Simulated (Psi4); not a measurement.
# Single-point calculation of SnNH3F

The run: single-point calculation of SnNH3F, multiplicity 4, SMILES [NH2][SnH][F]. Method and program: MP2/def2-TZVP, UHF (Psi4 1.11).

The run did not end well. The geometry is that of the parent species in another charge or spin state. The geometry comes from this level: PBE0-D4/def2-TZVP.

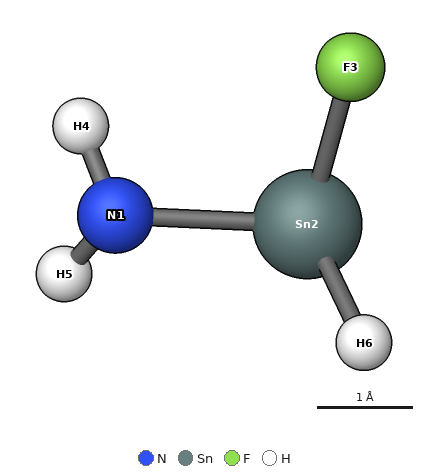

*The structure (ball-and-stick view, seen at a tilt; atoms are numbered from 1 in the order of the input). Sticks mark near contacts.*

Input (calc.dat):
```
memory 1.6 GB

molecule {
  0 4
  N     -0.572300     0.218600    -0.844500
  Sn     0.196000    -0.531800     0.883000
  F      2.076100    -0.368700     0.452600
  H     -0.046400    -0.061900    -1.664800
  H     -1.552900     0.032100    -1.016500
  H     -0.058500     0.647800     2.143900
  symmetry c1
}

set {
  basis def2-TZVP
  reference uhf
  puream true
  scf_type df
  num_frozen_docc 6
  maxiter 150
}

energy("mp2")
```

Hardware: 1 thread of Intel Xeon @ 2.90GHz (Ice Lake), 16 GiB of memory available, shared host.

Launched with:
```bash
psi4 -n 1 calc.dat calc.out
```

What the program printed:
```
Psi4 1.11 release

   => Loading Basis Set <=

    Name: DEF2-TZVP
    Role: ORBITAL
    Keyword: BASIS

    !!!  WARNING: ECP capability is in beta. Please check occupations closely.  !!!

         ---------------------------------------------------------
                                   SCF
                              UHF Reference
                        1 Threads,   1525 MiB Core
         ---------------------------------------------------------

  ==> Geometry <==

    Molecular point group: c1
    Full point group: C1

    Geometry (in Angstrom), charge = 0, multiplicity = 4:

       Center              X                  Y                   Z               Mass
    ------------   -----------------  -----------------  -----------------  -----------------
         N           -0.913861321453     0.648831634134    -1.499325779807    14.003074004430
         SN          -0.145561321453    -0.101568365866     0.228174220193   119.902201630000
         F            1.734538678547     0.061531634134    -0.202225779807    18.998403162730
         H           -0.387961321453     0.368331634134    -2.319625779807     1.007825032230
         H           -1.894461321453     0.462331634134    -1.671325779807     1.007825032230
         H           -0.400061321453     1.078031634134     1.489074220193     1.007825032230

  Running in c1 symmetry.

  Rotational constants: A =      0.33011  B =      0.19915  C =      0.12935 [cm^-1]
  Rotational constants: A =   9896.44974  B =   5970.39877  C =   3877.67950 [MHz]
  Nuclear repulsion =  134.387417580254777

  Charge       = 0
  Multiplicity = 4
  Electrons    = 41
  Nalpha       = 22
  Nbeta        = 19

  ==> Algorithm <==

  SCF Algorithm Type is DF.
  DIIS enabled.
  MOM disabled.
  Fractional occupation disabled.
  Guess Type is SAD.
  Energy threshold   = 1.00e-08
  Density threshold  = 1.00e-08
  Integral threshold = 1.00e-12

  ==> Primary Basis <==

  Basis Set: DEF2-TZVP
    Blend: DEF2-TZVP
    Number of shells: 50
    Number of basis functions: 130
    Number of Cartesian functions: 149
    Spherical Harmonics?: true
    Max angular momentum: 3

  Core potential: DEF2-TZVP
    Number of shells: 4
    Number of ECP primitives: 18
    Number of ECP core electrons: 28
    Max angular momentum: 3

   => Loading Basis Set <=

    Name: (DEF2-TZVP AUX)
    Role: JKFIT
    Keyword: DF_BASIS_SCF

  ==> Integral Setup <==

  DFHelper Memory: AOs need 0.058 GiB; user supplied 1.118 GiB.
  SCF_SUBTYPE=INCORE selected. In-core MEM_DF algorithm will be used.
  Using in-core AOs.

  ==> MemDFJK: Density-Fitted J/K Matrices <==

    J tasked:                   Yes
    K tasked:                   Yes
    wK tasked:                   No
    Memory [MiB]:              1144
    Algorithm:                 Core
    Schwarz Cutoff:           1E-12
    Mask sparsity (%):       1.9763
    Fitting Condition:        1E-10

   => Auxiliary Basis Set <=

  Basis Set: (DEF2-TZVP AUX)
    Blend: DEF2-UNIVERSAL-JKFIT
    Number of shells: 114
    Number of basis functions: 426
    Number of Cartesian functions: 555
    Spherical Harmonics?: true
    Max angular momentum: 5

  Minimum eigenvalue in the overlap matrix is 2.2746470205E-03.
  Reciprocal condition number of the overlap matrix is 3.7024618304E-04.
    Using symmetric orthogonalization.

  ==> Pre-Iterations <==

  SCF Guess: Superposition of Atomic Densities via on-the-fly atomic UHF (no occupation information).

 WARNING: Atomic UHF is not converging! Try casting from a smaller basis or call Rob at CCMST.
   -------------------------
    Irrep   Nso     Nmo
   -------------------------
     A        130     130
   -------------------------
    Total     130     130
   -------------------------

  ==> Iterations <==

                           Total Energy        Delta E     RMS |[F,P]|

   @DF-UHF iter SAD:  -366.77776202459785   -3.66778e+02   0.00000e+00
   @DF-UHF iter   1:  -368.54651155309114   -1.76875e+00   5.81009e-03 DIIS/ADIIS
   @DF-UHF iter   2:  -368.68576812966649   -1.39257e-01   4.43915e-03 DIIS/ADIIS
   @DF-UHF iter   3:  -368.80251080359488   -1.16743e-01   5.65574e-04 DIIS/ADIIS
   @DF-UHF iter   4:  -368.80892521204220   -6.41441e-03   2.80043e-04 DIIS/ADIIS
   @DF-UHF iter   5:  -368.81202051299636   -3.09530e-03   1.41191e-04 DIIS/ADIIS
   @DF-UHF iter   6:  -368.81358232276580   -1.56181e-03   1.04700e-04 DIIS/ADIIS
   @DF-UHF iter   7:  -368.81475549934930   -1.17318e-03   8.98776e-05 DIIS
   @DF-UHF iter   8:  -368.81571246174838   -9.56962e-04   7.64061e-05 DIIS
   @DF-UHF iter   9:  -368.81694889139828   -1.23643e-03   7.38408e-05 DIIS
[... 131 lines of further cycles ...]
   @DF-UHF iter 141:  -368.81988509133197   -6.69889e-04   1.65501e-04 DIIS/ADIIS
   @DF-UHF iter 142:  -368.82237293614844   -2.48784e-03   1.82246e-04 DIIS/ADIIS
   @DF-UHF iter 143:  -368.81953921911742    2.83372e-03   1.61847e-04 DIIS/ADIIS
   @DF-UHF iter 144:  -368.81835738784287    1.18183e-03   1.67791e-04 DIIS/ADIIS
   @DF-UHF iter 145:  -368.81831527659676    4.21112e-05   1.70598e-04 DIIS/ADIIS
   @DF-UHF iter 146:  -368.81820821106732    1.07066e-04   1.67378e-04 DIIS/ADIIS
   @DF-UHF iter 147:  -368.81904366887335   -8.35458e-04   1.64097e-04 DIIS/ADIIS
   @DF-UHF iter 148:  -368.81845826798900    5.85401e-04   1.30845e-04 DIIS/ADIIS
   @DF-UHF iter 149:  -368.81847224524506   -1.39773e-05   1.61777e-04 DIIS/ADIIS
   @DF-UHF iter 150:  -368.81823192808662    2.40317e-04   1.51406e-04 DIIS/ADIIS

PsiException: Could not converge SCF iterations in 150 iterations.

  Failed to converge.

psi4.driver.p4util.exceptions.SCFConvergenceError: Could not converge SCF iterations in 150 iterations.

Printing out the relevant lines from the Psithon --> Python processed input file:
    core.set_global_option("REFERENCE", "uhf")
    core.set_global_option("PUREAM", "true")
    core.set_global_option("SCF_TYPE", "df")
    core.set_global_option("NUM_FROZEN_DOCC", 6)
    core.set_global_option("MAXITER", 150)
--> energy("mp2")

!-------------------------------------------------------!
!                                                       !
!  Could not converge SCF iterations in 150 iterations. !
!                                                       !
!-------------------------------------------------------!

    Psi4 run time: 0:00:13.89
```

What the run reported:

```tsv
quantity	value
outcome	not converged
wall time	15 s
peak memory	0.25 GiB
```

What went wrong:

The run did not converge: “Could not converge SCF iterations in 150 iterations.” Its last values are not results.
